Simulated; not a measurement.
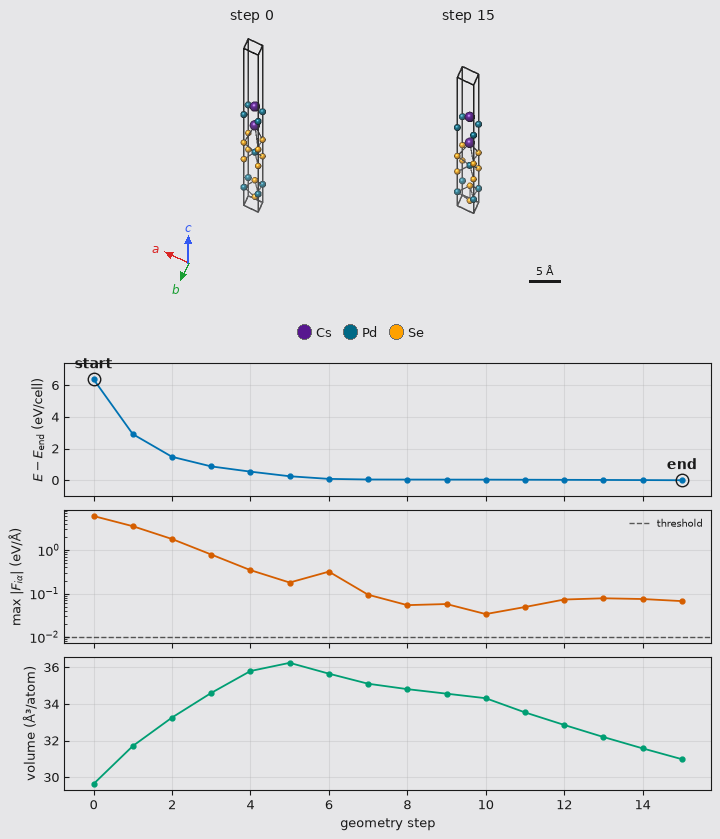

First and last geometry of a relaxation of crystalline Cs₂Pd₃Se₄ (built on the Te2W3Se4-156 type type), with the history of the run. Style: ball-and-stick. Shown: the cell of the calculation, from a free direction.

Method: DFT, PBEsol, plane waves, PAW. Set-up: plane-wave cutoff 420 eV; k-point mesh 9 × 9 × 2; occupations fermi dirac; smearing width 0.03 eV; no spin polarisation; cell and atoms relaxed; force threshold 0.01 eV/Å; at most 120 steps.

What do the curves and the structures tell?

The run was cut off at its time limit before the relaxation converged, so the last structure is only a point on the way. The largest move relative to the cell is that of a Cs atom, 1.60 Å along +c. By element the largest moves are Cs 1.60 Å, Pd 0.76 Å, Se 0.67 Å. Cell: a = b 3.215 → 3.636 Å (+13.1 %), c 29.796 → 24.359 Å (−18.2 %). Volume +4.6 %. Near-neighbour distances that change, for instance: Cs–Cs 3.566 → 4.913 Å, Se–Se 4.192 → 3.200 Å, Cs–Pd 2.574 → 3.351 Å, Cs–Pd 2.574 → 3.114 Å. Among the angles between lasting bonds that change: Cs–Se–Pd 102.5° → 88.6°, Se–Pd–Se 80.3° → 68.4°, Se–Pd–Se 80.3° → 70.0°. The space group stays P3m1 (No. 156). After 15 geometry steps the energy has fallen by 6.371 eV per cell of the calculation. The largest force component goes from 6.1 to 0.067 eV/Å. Pressure: 19.23 GPa at the start and 0.09 GPa at the end. The run took 5.7 min on 4 threads of Arm Neoverse V1, with other jobs on the host, peak memory 1.2 GiB.

Limits of the set-up: layers or molecules are held without a dispersion correction, so their spacing is unreliable.
